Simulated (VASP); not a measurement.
**Run report: YZn2B2, molecular dynamics (part 1 of 4)**

- system: YZn2B2 (disordered cell, 5 atoms in the cell)
- method: Kohn-Sham DFT of a periodic cell, PBE, VASP PAW PBE potentials, recommended, no spin polarisation (VASP 6.6.1)

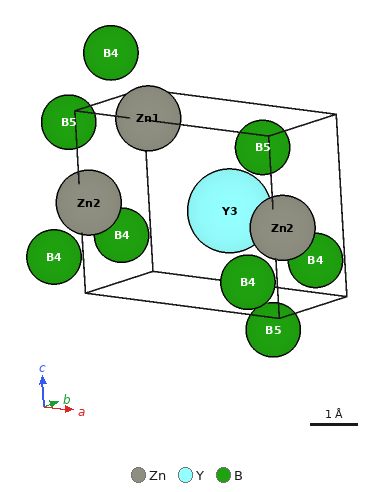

Figure 1. The starting structure (spheres-only view of the cell of the calculation, seen slightly off an axis; bonded neighbours outside the cell are drawn too; atoms are numbered from 1 in the order of the input).

INCAR
```
SYSTEM = YZn2B2
PREC = Accurate
ENCUT = 520
EDIFF = 1E-5
ISMEAR = 0
SIGMA = 0.1
LREAL = .False.
LASPH = .True.
NELM = 60
ALGO = Fast
ISIF = 2
LWAVE = .False.
LCHARG = .True.
GGA = PE
IBRION = 0
NSW = 40
POTIM = 0.5
TEBEG = 900.0
TEEND = 900.0
ISYM = 0
NELMIN = 4
RANDOM_SEED = 600549 0 0
MDALGO = 3
LANGEVIN_GAMMA = 10 10 10
```

KPOINTS
```
regular mesh
0
Gamma
  3 4 4
  0 0 0
```

POSCAR
```
YZn2B2
1.0
    4.3089210000      1.0370700000      0.3395300000
   -0.7462010000      3.8813490000     -0.4545610000
   -0.6108390000     -0.2883490000      4.0301550000
Zn Y B
2 1 2
Direct
    0.3197600000      0.1669750000      0.9828310000
    0.0033060000      0.1153240000      0.4833020000
    0.5128740000      0.7297700000      0.4352540000
    0.0118260000      0.5408280000      0.2550050000
    0.8057310000      0.4449490000      0.8575590000
```

Hardware: 1 thread of Intel Xeon (Emerald Rapids), 450 GiB of memory available, shared host.

Launch command:
```bash
cat potpaw_PBE.64/Zn/POTCAR potpaw_PBE.64/Y_sv/POTCAR potpaw_PBE.64/B/POTCAR > POTCAR
mpirun -np 1 vasp_std > vasp.out
```

OSZICAR
```
N       E                     dE             d eps       ncg     rms          rms(c)
DAV:   1     0.257546539194E+03    0.25755E+03   -0.20319E+04  1248   0.212E+03
DAV:   2    -0.114168590057E+01   -0.25869E+03   -0.25591E+03  1272   0.422E+02
DAV:   3    -0.219089657403E+02   -0.20767E+02   -0.20576E+02  2016   0.115E+02
DAV:   4    -0.225011806612E+02   -0.59221E+00   -0.59176E+00  1624   0.154E+01
DAV:   5    -0.225138942466E+02   -0.12714E-01   -0.12713E-01  1816   0.208E+00    0.398E+01
RMM:   6    -0.193938574508E+02    0.31200E+01   -0.14611E+01  1341   0.294E+01    0.260E+01
RMM:   7    -0.194468334268E+02   -0.52976E-01   -0.44370E+00  1513   0.185E+01    0.143E+01
RMM:   8    -0.194036225181E+02    0.43211E-01   -0.88072E-01  1559   0.777E+00    0.180E+00
RMM:   9    -0.194064016621E+02   -0.27791E-02   -0.18280E-01  1840   0.276E+00    0.817E-01
RMM:  10    -0.194075846600E+02   -0.11830E-02   -0.60969E-02  2004   0.123E+00    0.246E-01
RMM:  11    -0.194088920973E+02   -0.13074E-02   -0.18058E-02  1980   0.676E-01    0.193E-01
RMM:  12    -0.194093774472E+02   -0.48535E-03   -0.72876E-03  2099   0.386E-01    0.623E-02
RMM:  13    -0.194096104080E+02   -0.23296E-03   -0.31689E-03  2104   0.232E-01    0.266E-02
RMM:  14    -0.194097529568E+02   -0.14255E-03   -0.15586E-03  1998   0.129E-01    0.277E-02
RMM:  15    -0.194098250524E+02   -0.72096E-04   -0.79989E-04  1731   0.826E-02    0.172E-02
RMM:  16    -0.194098658129E+02   -0.40761E-04   -0.45195E-04  1314   0.600E-02    0.108E-02
RMM:  17    -0.194098932333E+02   -0.27420E-04   -0.30627E-04  1437   0.594E-02    0.488E-03
RMM:  18    -0.194099100196E+02   -0.16786E-04   -0.20040E-04  1136   0.470E-02    0.844E-03
RMM:  19    -0.194099216383E+02   -0.11619E-04   -0.14281E-04  1164   0.420E-02    0.357E-03
RMM:  20    -0.194099288602E+02   -0.72219E-05   -0.86130E-05   922   0.338E-02
      1 T=   889. E= -.18835451E+02 F= -.19409929E+02 E0= -.19403735E+02  EK= 0.57448E+00 SP= 0.00E+00 SK= 0.00E+00
       N       E                     dE             d eps       ncg     rms          rms(c)
DAV:   1    -0.194180968305E+02   -0.81752E-02   -0.15667E-01  1440   0.287E+00    0.149E-01
RMM:   2    -0.194181708213E+02   -0.73991E-04   -0.22018E-03  1367   0.348E-01    0.742E-02
RMM:   3    -0.194181667817E+02    0.40395E-05   -0.37163E-04  1482   0.139E-01    0.207E-02
RMM:   4    -0.194181720626E+02   -0.52809E-05   -0.87848E-05  1418   0.725E-02
      2 T=   890. E= -.18843072E+02 F= -.19418172E+02 E0= -.19412092E+02  EK= 0.57510E+00 SP= 0.00E+00 SK= 0.00E+00
       N       E                     dE             d eps       ncg     rms          rms(c)
DAV:   1    -0.194275347645E+02   -0.93680E-02   -0.58930E-03  1328   0.874E-01    0.187E-02
RMM:   2    -0.194275969532E+02   -0.62189E-04   -0.65510E-04  1370   0.181E-01    0.149E-02
RMM:   3    -0.194276033931E+02   -0.64399E-05   -0.76459E-05  1362   0.651E-02    0.159E-02
RMM:   4    -0.194276049744E+02   -0.15813E-05   -0.22077E-05   826   0.317E-02
      3 T=   926. E= -.18829170E+02 F= -.19427605E+02 E0= -.19421654E+02  EK= 0.59844E+00 SP= 0.00E+00 SK= 0.00E+00
       N       E                     dE             d eps       ncg     rms          rms(c)
DAV:   1    -0.194391411403E+02   -0.11538E-01   -0.45547E-03  1400   0.790E-01    0.273E-02
RMM:   2    -0.194391757197E+02   -0.34579E-04   -0.39029E-04  1316   0.140E-01    0.154E-02
RMM:   3    -0.194391776031E+02   -0.18833E-05   -0.46305E-05  1161   0.566E-02    0.122E-02
RMM:   4    -0.194391785384E+02   -0.93537E-06   -0.16946E-05   775   0.316E-02
      4 T=   932. E= -.18836828E+02 F= -.19439179E+02 E0= -.19433365E+02  EK= 0.60235E+00 SP= 0.00E+00 SK= 0.00E+00
       N       E                     dE             d eps       ncg     rms          rms(c)
DAV:   1    -0.194530112328E+02   -0.13834E-01   -0.51197E-03  1304   0.814E-01    0.367E-02
RMM:   2    -0.194530559957E+02   -0.44763E-04   -0.46385E-04  1304   0.151E-01    0.143E-02
RMM:   3    -0.194530585949E+02   -0.25992E-05   -0.46825E-05  1210   0.579E-02    0.796E-03
RMM:   4    -0.194530595709E+02   -0.97601E-06   -0.16151E-05   761   0.323E-02
      5 T=   881. E= -.18883421E+02 F= -.19453060E+02 E0= -.19447394E+02  EK= 0.56964E+00 SP= 0.00E+00 SK= 0.00E+00
       N       E                     dE             d eps       ncg     rms          rms(c)
DAV:   1    -0.194680692176E+02   -0.15011E-01   -0.47844E-03  1560   0.756E-01    0.224E-02
RMM:   2    -0.194681011237E+02   -0.31906E-04   -0.33304E-04  1295   0.132E-01    0.765E-03
RMM:   3    -0.194681029342E+02   -0.18106E-05   -0.30913E-05   931   0.491E-02    0.661E-03
RMM:   4    -0.194681034685E+02   -0.53428E-06   -0.91028E-06   688   0.262E-02
      6 T=   821. E= -.18937537E+02 F= -.19468103E+02 E0= -.19462586E+02  EK= 0.53057E+00 SP= 0.00E+00 SK= 0.00E+00
       N       E                     dE             d eps       ncg     rms          rms(c)
DAV:   1    -0.194844570862E+02   -0.16354E-01   -0.47230E-03  1520   0.714E-01    0.190E-02
RMM:   2    -0.194844923005E+02   -0.35214E-04   -0.36792E-04  1281   0.135E-01    0.144E-02
RMM:   3    -0.194844940175E+02   -0.17170E-05   -0.32927E-05   946   0.473E-02    0.128E-02
RMM:   4    -0.194844943653E+02   -0.34782E-06   -0.96064E-06   691   0.274E-02
      7 T=   862. E= -.18927312E+02 F= -.19484494E+02 E0= -.19479120E+02  EK= 0.55718E+00 SP= 0.00E+00 SK= 0.00E+00
       N       E                     dE             d eps       ncg     rms          rms(c)
DAV:   1    -0.195057849327E+02   -0.21291E-01   -0.86312E-03  1544   0.873E-01    0.493E-02
RMM:   2    -0.195058456485E+02   -0.60716E-04   -0.66733E-04  1305   0.180E-01    0.173E-02
RMM:   3    -0.195058489684E+02   -0.33200E-05   -0.64616E-05  1285   0.716E-02    0.799E-03
RMM:   4    -0.195058499827E+02   -0.10143E-05   -0.18881E-05   755   0.355E-02
      8 T=  1017. E= -.18848371E+02 F= -.19505850E+02 E0= -.19500654E+02  EK= 0.65748E+00 SP= 0.00E+00 SK= 0.00E+00
       N       E                     dE             d eps       ncg     rms          rms(c)
DAV:   1    -0.195328123429E+02   -0.26963E-01   -0.10598E-02  1568   0.841E-01    0.340E-02
RMM:   2    -0.195328859497E+02   -0.73607E-04   -0.81451E-04  1278   0.196E-01    0.203E-02
RMM:   3    -0.195328905146E+02   -0.45650E-05   -0.83835E-05  1280   0.720E-02    0.216E-02
RMM:   4    -0.195328916396E+02   -0.11249E-05   -0.23276E-05   835   0.387E-02
      9 T=  1147. E= -.18791424E+02 F= -.19532892E+02 E0= -.19527894E+02  EK= 0.74147E+00 SP= 0.00E+00 SK= 0.00E+00
       N       E                     dE             d eps       ncg     rms          rms(c)
DAV:   1    -0.195613340714E+02   -0.28444E-01   -0.93023E-03  1912   0.856E-01    0.172E-02
RMM:   2    -0.195613768899E+02   -0.42819E-04   -0.46490E-04  1237   0.156E-01    0.141E-02
RMM:   3    -0.195613786727E+02   -0.17828E-05   -0.36921E-05   946   0.545E-02    0.106E-02
RMM:   4    -0.195613789400E+02   -0.26733E-06   -0.88508E-06   675   0.270E-02
     10 T=  1183. E= -.18797010E+02 F= -.19561379E+02 E0= -.19556600E+02  EK= 0.76437E+00 SP= 0.00E+00 SK= 0.00E+00
       N       E                     dE             d eps       ncg     rms          rms(c)
DAV:   1    -0.195890992474E+02   -0.27721E-01   -0.10124E-02  1672   0.784E-01    0.172E-02
RMM:   2    -0.195891384711E+02   -0.39224E-04   -0.42467E-04  1240   0.169E-01    0.194E-02
RMM:   3    -0.195891407371E+02   -0.22660E-05   -0.42564E-05  1035   0.593E-02    0.162E-02
RMM:   4    -0.195891414650E+02   -0.72795E-06   -0.10019E-05   664   0.267E-02
     11 T=  1164. E= -.18836528E+02 F= -.19589141E+02 E0= -.19584586E+02  EK= 0.75261E+00 SP= 0.00E+00 SK= 0.00E+00
       N       E                     dE             d eps       ncg     rms          rms(c)
DAV:   1    -0.196143431629E+02   -0.25202E-01   -0.94876E-03  1920   0.854E-01    0.256E-02
RMM:   2    -0.196143800755E+02   -0.36913E-04   -0.38775E-04  1226   0.144E-01    0.159E-02
RMM:   3    -0.196143814425E+02   -0.13670E-05   -0.26372E-05   816   0.431E-02    0.774E-03
RMM:   4    -0.196143816123E+02   -0.16983E-06   -0.67113E-06   659   0.249E-02
     12 T=  1198. E= -.18840327E+02 F= -.19614382E+02 E0= -.19610029E+02  EK= 0.77405E+00 SP= 0.00E+00 SK= 0.00E+00
       N       E                     dE             d eps       ncg     rms          rms(c)
DAV:   1    -0.196391027328E+02   -0.24721E-01   -0.11896E-02  1584   0.790E-01    0.321E-02
RMM:   2    -0.196391615031E+02   -0.58770E-04   -0.62558E-04  1271   0.186E-01    0.226E-02
RMM:   3    -0.196391647033E+02   -0.32002E-05   -0.62425E-05  1228   0.693E-02    0.212E-02
RMM:   4    -0.196391653965E+02   -0.69327E-06   -0.13118E-05   681   0.317E-02
     13 T=  1279. E= -.18812746E+02 F= -.19639165E+02 E0= -.19635014E+02  EK= 0.82642E+00 SP= 0.00E+00 SK= 0.00E+00
       N       E                     dE             d eps       ncg     rms          rms(c)
DAV:   1    -0.196602212855E+02   -0.21057E-01   -0.11830E-02  2048   0.825E-01    0.181E-02
RMM:   2    -0.196602536573E+02   -0.32372E-04   -0.34581E-04  1222   0.140E-01    0.114E-02
RMM:   3    -0.196602553821E+02   -0.17248E-05   -0.27637E-05   820   0.482E-02    0.895E-03
RMM:   4    -0.196602556153E+02   -0.23325E-06   -0.56534E-06   673   0.226E-02
     14 T=  1333. E= -.18798882E+02 F= -.19660256E+02 E0= -.19656279E+02  EK= 0.86137E+00 SP= 0.00E+00 SK= 0.00E+00
       N       E                     dE             d eps       ncg     rms          rms(c)
DAV:   1    -0.196780333862E+02   -0.17778E-01   -0.13341E-02  1616   0.840E-01    0.335E-02
RMM:   2    -0.196780869862E+02   -0.53600E-04   -0.56971E-04  1235   0.171E-01    0.164E-02
RMM:   3    -0.196780897607E+02   -0.27745E-05   -0.46927E-05  1021   0.518E-02    0.997E-03
RMM:   4    -0.196780905943E+02   -0.83360E-06   -0.14359E-05   770   0.309E-02
     15 T=  1385. E= -.18782641E+02 F= -.19678091E+02 E0= -.19674244E+02  EK= 0.89545E+00 SP= 0.00E+00 SK= 0.00E+00
       N       E                     dE             d eps       ncg     rms          rms(c)
DAV:   1    -0.196901591442E+02   -0.12069E-01   -0.14106E-02  2024   0.865E-01    0.198E-02
RMM:   2    -0.196902160766E+02   -0.56932E-04   -0.58931E-04  1240   0.170E-01    0.197E-02
RMM:   3    -0.196902182842E+02   -0.22076E-05   -0.42467E-05   973   0.545E-02    0.197E-02
RMM:   4    -0.196902186898E+02   -0.40564E-06   -0.10095E-05   691   0.264E-02
     16 T=  1455. E= -.18750132E+02 F= -.19690219E+02 E0= -.19686449E+02  EK= 0.94009E+00 SP= 0.00E+00 SK= 0.00E+00
       N       E                     dE             d eps       ncg     rms          rms(c)
DAV:   1    -0.196967036479E+02   -0.64854E-02   -0.14173E-02  1704   0.873E-01    0.282E-02
RMM:   2    -0.196967567874E+02   -0.53139E-04   -0.55101E-04  1229   0.175E-01    0.152E-02
RMM:   3    -0.196967592928E+02   -0.25054E-05   -0.44833E-05   994   0.533E-02    0.944E-03
RMM:   4    -0.196967599580E+02   -0.66525E-06   -0.13782E-05   736   0.314E-02
     17 T=  1541. E= -.18700493E+02 F= -.19696760E+02 E0= -.19693006E+02  EK= 0.99627E+00 SP= 0.00E+00 SK= 0.00E+00
       N       E                     dE             d eps       ncg     rms          rms(c)
DAV:   1    -0.196966920316E+02    0.67261E-04   -0.15020E-02  1600   0.958E-01    0.262E-02
RMM:   2    -0.196967652439E+02   -0.73212E-04   -0.77366E-04  1245   0.207E-01    0.208E-02
RMM:   3    -0.196967701937E+02   -0.49498E-05   -0.59694E-05  1176   0.623E-02    0.148E-02
RMM:   4    -0.196967713600E+02   -0.11663E-05   -0.18423E-05   800   0.340E-02
     18 T=  1551. E= -.18694118E+02 F= -.19696771E+02 E0= -.19692973E+02  EK= 0.10027E+01 SP= 0.00E+00 SK= 0.00E+00
       N       E                     dE             d eps       ncg     rms          rms(c)
DAV:   1    -0.196905069760E+02    0.62632E-02   -0.14351E-02  1752   0.903E-01    0.420E-02
RMM:   2    -0.196905704125E+02   -0.63436E-04   -0.66936E-04  1243   0.195E-01    0.212E-02
RMM:   3    -0.196905739103E+02   -0.34978E-05   -0.53898E-05  1130   0.618E-02    0.104E-02
RMM:   4    -0.196905750399E+02   -0.11296E-05   -0.16674E-05   774   0.347E-02
     19 T=  1480. E= -.18734052E+02 F= -.19690575E+02 E0= -.19686664E+02  EK= 0.95652E+00 SP= 0.00E+00 SK= 0.00E+00
       N       E                     dE             d eps       ncg     rms          rms(c)
DAV:   1    -0.196787899672E+02    0.11784E-01   -0.13334E-02  1792   0.931E-01    0.291E-02
RMM:   2    -0.196788555607E+02   -0.65594E-04   -0.71801E-04  1231   0.190E-01    0.181E-02
RMM:   3    -0.196788586187E+02   -0.30580E-05   -0.57193E-05  1107   0.683E-02    0.136E-02
RMM:   4    -0.196788588286E+02   -0.20992E-06   -0.14042E-05   715   0.333E-02
     20 T=  1413. E= -.18765352E+02 F= -.19678859E+02 E0= -.19674768E+02  EK= 0.91351E+00 SP= 0.00E+00 SK= 0.00E+00
       N       E                     dE             d eps       ncg     rms          rms(c)
DAV:   1    -0.196603363118E+02    0.18522E-01   -0.12303E-02  2008   0.866E-01    0.230E-02
RMM:   2    -0.196603783057E+02   -0.41994E-04   -0.45234E-04  1224   0.171E-01    0.151E-02
RMM:   3    -0.196603806755E+02   -0.23698E-05   -0.37953E-05   927   0.573E-02    0.975E-03
RMM:   4    -0.196603810312E+02   -0.35575E-06   -0.77026E-06   656   0.272E-02
     21 T=  1321. E= -.18806378E+02 F= -.19660381E+02 E0= -.19656052E+02  EK= 0.85400E+00 SP= 0.00E+00 SK= 0.00E+00
       N       E                     dE             d eps       ncg     rms          rms(c)
DAV:   1    -0.196380308665E+02    0.22350E-01   -0.12531E-02  1576   0.962E-01    0.366E-02
RMM:   2    -0.196381054073E+02   -0.74541E-04   -0.79241E-04  1253   0.206E-01    0.256E-02
RMM:   3    -0.196381086130E+02   -0.32057E-05   -0.62831E-05  1280   0.760E-02    0.156E-02
RMM:   4    -0.196381087298E+02   -0.11672E-06   -0.17973E-05   756   0.352E-02
     22 T=  1265. E= -.18820582E+02 F= -.19638109E+02 E0= -.19633529E+02  EK= 0.81753E+00 SP= 0.00E+00 SK= 0.00E+00
       N       E                     dE             d eps       ncg     rms          rms(c)
DAV:   1    -0.196110413608E+02    0.27067E-01   -0.10424E-02  1848   0.837E-01    0.235E-02
RMM:   2    -0.196110888969E+02   -0.47536E-04   -0.50948E-04  1238   0.179E-01    0.133E-02
RMM:   3    -0.196110912820E+02   -0.23851E-05   -0.45007E-05  1097   0.612E-02    0.926E-03
RMM:   4    -0.196110920696E+02   -0.78759E-06   -0.11989E-05   694   0.277E-02
     23 T=  1272. E= -.18788886E+02 F= -.19611092E+02 E0= -.19606304E+02  EK= 0.82221E+00 SP= 0.00E+00 SK= 0.00E+00
       N       E                     dE             d eps       ncg     rms          rms(c)
DAV:   1    -0.195804823542E+02    0.30609E-01   -0.11521E-02  1560   0.912E-01    0.360E-02
RMM:   2    -0.195805481687E+02   -0.65815E-04   -0.67850E-04  1244   0.175E-01    0.156E-02
RMM:   3    -0.195805510182E+02   -0.28495E-05   -0.62508E-05  1197   0.638E-02    0.942E-03
RMM:   4    -0.195805521735E+02   -0.11552E-05   -0.20400E-05   884   0.326E-02
     24 T=  1232. E= -.18784003E+02 F= -.19580552E+02 E0= -.19575642E+02  EK= 0.79655E+00 SP= 0.00E+00 SK= 0.00E+00
       N       E                     dE             d eps       ncg     rms          rms(c)
DAV:   1    -0.195534925791E+02    0.27058E-01   -0.10194E-02  1552   0.828E-01    0.401E-02
RMM:   2    -0.195535466558E+02   -0.54077E-04   -0.62780E-04  1255   0.188E-01    0.171E-02
RMM:   3    -0.195535495049E+02   -0.28491E-05   -0.73855E-05  1272   0.746E-02    0.101E-02
RMM:   4    -0.195535507156E+02   -0.12108E-05   -0.21151E-05   812   0.338E-02
     25 T=  1125. E= -.18826657E+02 F= -.19553551E+02 E0= -.19548643E+02  EK= 0.72689E+00 SP= 0.00E+00 SK= 0.00E+00
       N       E                     dE             d eps       ncg     rms          rms(c)
DAV:   1    -0.195255632861E+02    0.27986E-01   -0.82927E-03  1896   0.762E-01    0.331E-02
RMM:   2    -0.195256087896E+02   -0.45503E-04   -0.48172E-04  1242   0.154E-01    0.109E-02
RMM:   3    -0.195256104846E+02   -0.16950E-05   -0.35101E-05   942   0.502E-02    0.919E-03
RMM:   4    -0.195256109099E+02   -0.42536E-06   -0.10100E-05   702   0.269E-02
     26 T=  1033. E= -.18857683E+02 F= -.19525611E+02 E0= -.19520831E+02  EK= 0.66793E+00 SP= 0.00E+00 SK= 0.00E+00
       N       E                     dE             d eps       ncg     rms          rms(c)
DAV:   1    -0.195020609166E+02    0.23550E-01   -0.85050E-03  1520   0.746E-01    0.311E-02
RMM:   2    -0.195021067685E+02   -0.45852E-04   -0.56581E-04  1249   0.173E-01    0.144E-02
RMM:   3    -0.195021092929E+02   -0.25244E-05   -0.58465E-05  1133   0.625E-02    0.105E-02
RMM:   4    -0.195021102267E+02   -0.93378E-06   -0.17983E-05   807   0.346E-02
     27 T=   977. E= -.18870966E+02 F= -.19502110E+02 E0= -.19497543E+02  EK= 0.63114E+00 SP= 0.00E+00 SK= 0.00E+00
```

The PBE dynamics run behind this (5 atoms in its input) took 6.8 min on one MPI rank of Intel Xeon Platinum 8559C (Emerald Rapids). The machine was shared, so the time is rough.
